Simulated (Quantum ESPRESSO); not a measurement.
# 2H-WS2 on 2H-MoS2, AA' stacking: a series in the field along the normal, part 2 of 4

Wanted: a table for 2H-WS2 on 2H-MoS2, AA' stacking against the field along the normal, and what can be fitted to it.

Quantum ESPRESSO 7.5; plane-wave DFT, PBE, GBRV ultrasoft pseudopotentials.

So far. Step 2 (Relaxing cell and ions of the reference):  The last row is no step: it is a fresh SCF in the final cell with a new plane-wave basis, +1 meV from the row before.

## 3. Self-consistent run, 0 V/Å

The self-consistent run of this member.

Level of this step: plane-wave DFT, PBE, GBRV ultrasoft pseudopotentials (Quantum ESPRESSO 7.5).

m0.scf.in reads:

```
&control
  prefix = 'm0.scf'
  outdir = './out'
  pseudo_dir = './pseudo'
  calculation = 'scf'
  tprnfor = .true.
  tefield = .true.
  dipfield = .true.
/
&system
  ibrav = 0
  nat = 6
  ntyp = 3
  ecutwfc = 40
  ecutrho = 200
  occupations = 'smearing'
  smearing = 'fd'
  degauss = 0.002
  edir = 3
  emaxpos = 0.97
  eopreg = 0.04
  eamp = 0.0
  nbnd = 32
/
&electrons
  conv_thr = 1e-09
  mixing_beta = 0.4
  electron_maxstep = 120
  mixing_mode = 'plain'
/
ATOMIC_SPECIES
  S   32.0600  s_pbe_v1.4.uspp.F.UPF
  Mo  95.9500  mo_pbe_v1.uspp.F.UPF
  W   183.8400  w_pbe_v1.2.uspp.F.UPF
CELL_PARAMETERS angstrom
  3.15601791800000 0.00000000000000 0.00000000000000
  -1.57800895900000 2.73319169200000 0.00000000000000
  0.00000000000000 0.00000000000000 26.93821797000000
ATOMIC_POSITIONS crystal
  S   0.333333333300 0.666666666700 0.326264900900
  Mo  0.000000000000 0.000000000000 0.384374284800
  S   0.333333333300 0.666666666700 0.442437374400
  S   0.000000000000 0.000000000000 0.553124984500
  W   0.333333333300 0.666666666700 0.611669973600
  S   0.000000000000 0.000000000000 0.670266756600
K_POINTS automatic
  12 12 1 0 0 0
```

On the command line:

```sh
OMP_NUM_THREADS=1 mpirun -n 4 pw.x -nk 4 -in m0.scf.in > m0.scf.out
```

Log:

```text
[banner, memory and clock lines left out]
Program PWSCF v.7.5 starts
[citation notice left out]

[...]
bravais-lattice index     =            0
     lattice parameter (alat)  =       5.9640  a.u.
     unit-cell volume          =    1568.1046 (a.u.)^3
     number of atoms/cell      =            6
     number of atomic types    =            3
     number of electrons       =        52.00
     number of Kohn-Sham states=           32
     kinetic-energy cutoff     =      40.0000  Ry
     charge density cutoff     =     200.0000  Ry
     scf convergence threshold =      1.0E-09
     mixing beta               =       0.4000
     number of iterations used =            8  plain     mixing
     Exchange-correlation= SLA  PW   PBE  PBE
                           (   1   4   3   4   0   0   0)

[...]
PseudoPot. # 1 for S  read from file:
     ./pseudo/s_pbe_v1.4.uspp.F.UPF
     Pseudo is Ultrasoft + core correction, Zval =  6.0
     Generated by new atomic code, or converted to UPF format
     Using radial grid of  907 points,  6 beta functions with:
                l(1) =   0
                l(2) =   0
                l(3) =   1
                l(4) =   1
                l(5) =   2
                l(6) =   2
     Q(r) pseudized with  8 coefficients,  rinner =    1.300   1.300   1.300
                                                       1.300   1.300

     PseudoPot. # 2 for Mo read from file:
     ./pseudo/mo_pbe_v1.uspp.F.UPF
     Pseudo is Ultrasoft + core correction, Zval = 14.0
     Generated by new atomic code, or converted to UPF format
     Using radial grid of  889 points,  6 beta functions with:
                l(1) =   0
                l(2) =   0
                l(3) =   1
                l(4) =   1
                l(5) =   2
                l(6) =   2
     Q(r) pseudized with  6 coefficients,  rinner =    1.000   1.000   1.000
                                                       1.000   1.000

     PseudoPot. # 3 for W  read from file:
     ./pseudo/w_pbe_v1.2.uspp.F.UPF
     Pseudo is Ultrasoft + core correction, Zval = 14.0
     Generated by new atomic code, or converted to UPF format
     Using radial grid of  923 points,  8 beta functions with:
                l(1) =   0
                l(2) =   0
                l(3) =   0
                l(4) =   1
                l(5) =   1
                l(6) =   2
                l(7) =   2
                l(8) =   3
     Q(r) pseudized with  6 coefficients,  rinner =    1.350   1.350   1.350
                                                       1.350   1.350   1.350
                                                       1.350

     atomic species   valence    mass     pseudopotential
     S                 6.00    32.06000     S ( 1.00)
     Mo               14.00    95.95000     Mo( 1.00)
     W                14.00   183.84000     W ( 1.00)

     No symmetry found

[...]
number of k points=    74  Fermi-Dirac smearing, width (Ry)=  0.0020
[...]
Dense  grid:    75103 G-vectors     FFT dimensions: (  27,  27, 240)

     Smooth grid:    53353 G-vectors     FFT dimensions: (  25,  25, 216)

     Initial potential from superposition of free atoms

     starting charge      51.8985, renormalised to      52.0000

     negative rho (up, down):  6.578E-02 0.000E+00

     Adding external electric field

     Computed dipole along edir(3) :
        Dipole                0.5755 Ry au,          1.4627 Debye
        Dipole field          0.0046 Ry au,

        Potential amp.       -0.4507 Ry
        Total length         48.8696 bohr

     Starting wfcs are   42 randomized atomic wfcs

     per-process dynamical memory:   122.3 Mb

     Self-consistent Calculation

     iteration #  1     ecut=    40.00 Ry     beta= 0.40
     Davidson diagonalization with overlap
     ethr =  1.00E-02,  avg # of iterations =  2.5

     negative rho (up, down):  6.799E-02 0.000E+00

     Adding external electric field

     Computed dipole along edir(3) :
        Dipole              -13.3674 Ry au,        -33.9764 Debye
        Dipole field         -0.1071 Ry au,

        Potential amp.       10.4701 Ry
        Total length         48.8696 bohr

     total energy              =    -376.54713455 Ry
     estimated scf accuracy    <      29.78349372 Ry

     iteration #  2     ecut=    40.00 Ry     beta= 0.40
[...]
negative rho (up, down):  6.493E-02 0.000E+00

[...]
Dipole                1.0426 Ry au,          2.6500 Debye
[...]
total energy              =    -330.66823396 Ry
     estimated scf accuracy    <    5510.28154454 Ry

     iteration #  3     ecut=    40.00 Ry     beta= 0.40
[...]
negative rho (up, down):  6.596E-02 0.000E+00

[...]
Dipole                0.9777 Ry au,          2.4852 Debye
[...]
total energy              =    -383.35274757 Ry
     estimated scf accuracy    <     908.62453028 Ry

     iteration #  4     ecut=    40.00 Ry     beta= 0.40
[...]
negative rho (up, down):  6.611E-02 0.000E+00

[...]
Dipole                0.7434 Ry au,          1.8896 Debye
[...]
total energy              =    -395.02202107 Ry
     estimated scf accuracy    <       9.14599554 Ry

     iteration #  5     ecut=    40.00 Ry     beta= 0.40
[...]
negative rho (up, down):  6.618E-02 0.000E+00

[...]
Dipole                0.7463 Ry au,          1.8969 Debye
[...]
total energy              =    -395.20684345 Ry
     estimated scf accuracy    <       0.46723956 Ry

     iteration #  6     ecut=    40.00 Ry     beta= 0.40
[...]
negative rho (up, down):  6.664E-02 0.000E+00

[...]
Dipole                0.6229 Ry au,          1.5831 Debye
[...]
total energy              =    -395.25542936 Ry
     estimated scf accuracy    <       0.13934277 Ry

[...]
iteration # 20     ecut=    40.00 Ry     beta= 0.40
[...]
negative rho (up, down):  6.877E-02 0.000E+00

[...]
Dipole                0.0038 Ry au,          0.0097 Debye
[...]
total energy              =    -395.24147451 Ry
     estimated scf accuracy    <       0.00000012 Ry

     iteration # 21     ecut=    40.00 Ry     beta= 0.40
[...]
negative rho (up, down):  6.877E-02 0.000E+00

[...]
Dipole                0.0037 Ry au,          0.0094 Debye
[...]
total energy              =    -395.24147453 Ry
     estimated scf accuracy    <          8.8E-09 Ry

     iteration # 22     ecut=    40.00 Ry     beta= 0.40
[...]
negative rho (up, down):  6.877E-02 0.000E+00

[...]
Dipole                0.0036 Ry au,          0.0092 Debye
[...]
total energy              =    -395.24147454 Ry
     estimated scf accuracy    <          2.0E-09 Ry

     iteration # 23     ecut=    40.00 Ry     beta= 0.40
[...]
negative rho (up, down):  6.877E-02 0.000E+00

[...]
Dipole                0.0037 Ry au,          0.0093 Debye
[...]
End of self-consistent calculation

          k = 0.0000 0.0000 0.0000 (  6595 PWs)   bands (ev):

   -72.1237 -59.1746 -36.3798 -36.1972 -36.1972 -33.3250 -33.0897 -33.0897
   -12.9806 -12.4972 -11.3997 -11.1222  -4.7035  -3.9251  -0.9171  -0.9171
    -0.9048  -0.9048  -0.7904   0.2158   0.2158   0.3203   0.3334   0.3334
     1.4906   2.2181   4.5069   4.5069   4.7341   4.7341   4.8352   4.8352

          k = 0.0000 0.0962 0.0000 (  6617 PWs)   bands (ev):

   -72.1224 -59.1718 -36.3754 -36.2223 -36.2031 -33.3195 -33.1175 -33.0960
   -12.8630 -12.3911 -11.3518 -11.0807  -4.5666  -3.8033  -1.2231  -1.1420
    -1.0390  -0.8042  -0.7921  -0.3517   0.0468   0.1481   0.3757   0.7125
     1.4725   2.0679   4.3822   4.4927   4.6112   4.6902   4.6971   4.7529

[...]
the Fermi energy is     2.7614 ev

!    total energy              =    -395.24147454 Ry
     estimated scf accuracy    <          2.1E-10 Ry
     smearing contrib. (-TS)   =      -0.00000000 Ry
     internal energy E=F+TS    =    -395.24147454 Ry

     The total energy is F=E-TS. E is the sum of the following terms:
     one-electron contribution =   -3278.05951596 Ry
     hartree contribution      =    1644.02595116 Ry
     xc contribution           =     -94.54720676 Ry
     ewald contribution        =    1333.33929692 Ry
     electric field correction =       0.00000011 Ry

     convergence has been achieved in  23 iterations

     negative rho (up, down):  6.877E-02 0.000E+00

     Forces acting on atoms (cartesian axes, Ry/au):

     atom    1 type  1   force =    -0.00000000    0.00000002   -0.00443549
     atom    2 type  2   force =     0.00000001    0.00000004   -0.00258979
     atom    3 type  1   force =     0.00000006   -0.00000005   -0.00018382
     atom    4 type  1   force =    -0.00000005   -0.00000004    0.00012254
     atom    5 type  3   force =     0.00000006    0.00000003    0.00278190
     atom    6 type  1   force =    -0.00000007   -0.00000001    0.00430466

     Total force =     0.007259     Total SCF correction =     0.000082

[...]
```

Wall time 3.9 min (4 MPI ranks of Arm Neoverse V1, shared host); peak memory 1 GiB.

Read from the output:

```
free energy                          : -5377.5342 eV
Fermi energy                         : 2.761 eV
dipole along the normal              : 0.001936 e·Å
valence top, on the run's zero       : 2.218 eV
conduction bottom, on the run's zero : 3.449 eV
gap by band count                    : 1.231 eV
```

## 4. Potential by pp.x, 0 V/Å

plot_num = 11 writes the bare and Hartree potential, from which vacuum levels or, in a crystal, the mean potential are read.

m0.pot.in reads:

```
&inputpp
  prefix = 'm0.scf'
  outdir = './out'
  filplot = 'm0.pot.dat'
  plot_num = 11
/
```

On the command line:

```sh
OMP_NUM_THREADS=1 mpirun -n 4 pp.x -in m0.pot.in > m0.pot.out
```

Log:

```text
[banner, memory and clock lines left out]
Program POST-PROC v.7.5 starts

          URL

     ./out/m0.scf.save/

     IMPORTANT: XC functional enforced from input :
     Exchange-correlation= PBE
                           (   1   4   3   4   0   0   0)
     Any further DFT definition will be discarded
     Please, verify this is what you really want

     negative rho (up, down):  6.877E-02 0.000E+00

     Adding external electric field

     Computed dipole along edir(3) :
        Dipole                0.0037 Ry au,          0.0093 Debye
        Dipole field          0.0000 Ry au,

        Potential amp.       -0.0029 Ry
        Total length         48.8696 bohr

     Calling punch_plot, plot_num =  11

     Adding external electric field

     Computed dipole along edir(3) :
        Dipole                0.0037 Ry au,          0.0093 Debye
        Dipole field          0.0000 Ry au,

        Potential amp.       -0.0029 Ry
        Total length         48.8696 bohr

     Writing data to file  m0.pot.dat
     Message from routine chdens:
     namelist plot not found or invalid, exiting
```

It took 1.3 s on 4 MPI ranks; peak memory 0.16 GiB.

Read from the output:

| Item | Value |
| --- | --- |
| slope of the potential above | 4.83e-5 eV/Å |
| upper vacuum line continued to the top atoms, over the valence top | 5.354 eV |
| slope of the potential below | -3.48e-5 eV/Å |
| lower vacuum line continued to the bottom atoms, over the valence top | 5.395 eV |
| vacuum level at the upper face over the valence top of the mesh | 5.355 eV |
| vacuum level at the lower face over the valence top of the mesh | 5.395 eV |

The potential energy, planar mean oscillates, so the rows of the table below give means over windows of 1.96 Å about each position, cut where the curve ends. Its maxima inside the range that stand out by 2 % of the span (Å: eV): 9.4: -6.37, 11.2: -6.29, 13.4: 4.43, 15.6: -6.56, 17.4: -6.60. Its minima: 8.9: -13.9, 10.3: -28.0, 11.9: -14.1, 14.9: -14.1, 16.5: -12.8, 18.1: -14.0.

Electrostatic potential energy of an electron, with the sawtooth; zero at the highest filled level of the SCF mesh. The potential energy, planar mean by z; means over each step:

| z (Å) | potential energy, planar mean (eV) |
| --- | --- |
| 0.98 | 5.39 |
| 2.94 | 5.40 |
| 4.90 | 5.39 |
| 6.86 | 4.97 |
| 8.82 | -7.81 |
| 10.78 | -16.2 |
| 12.74 | -2.11 |
| 14.70 | -6.40 |
| 16.66 | -9.75 |
| 18.62 | -4.11 |
| 20.58 | 5.29 |
| 22.54 | 5.35 |
| 24.50 | 5.35 |
| 26.46 | 5.36 |

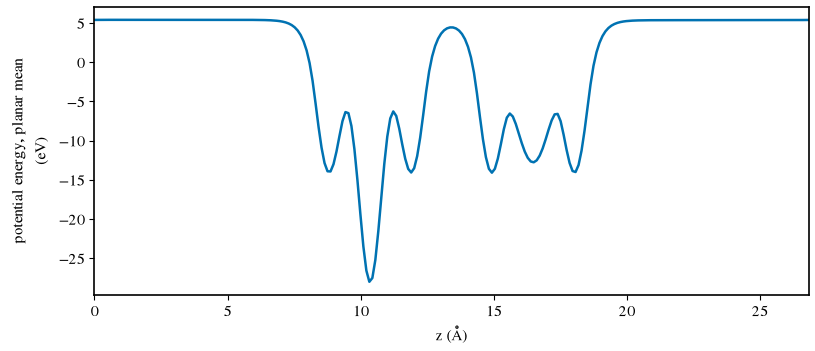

Potential energy, planar mean against z.

[end of part 2 of 4]

[Logs are printed without paths, hosts, clocks, repeated set-up lines and the standing remarks that a program may print on its own settings, such as how far it seeks lower states.]

[Hosts, paths, dates, database ids (printed as entryN), source tags and the programs' standing remarks are cut or masked in the printed files.]

[Maps of the electrostatic potential energy from the unnamed code leave out the sawtooth potential of an applied field or a dipole correction, so their vacuum need not be flat; planar profiles and work functions include it.]
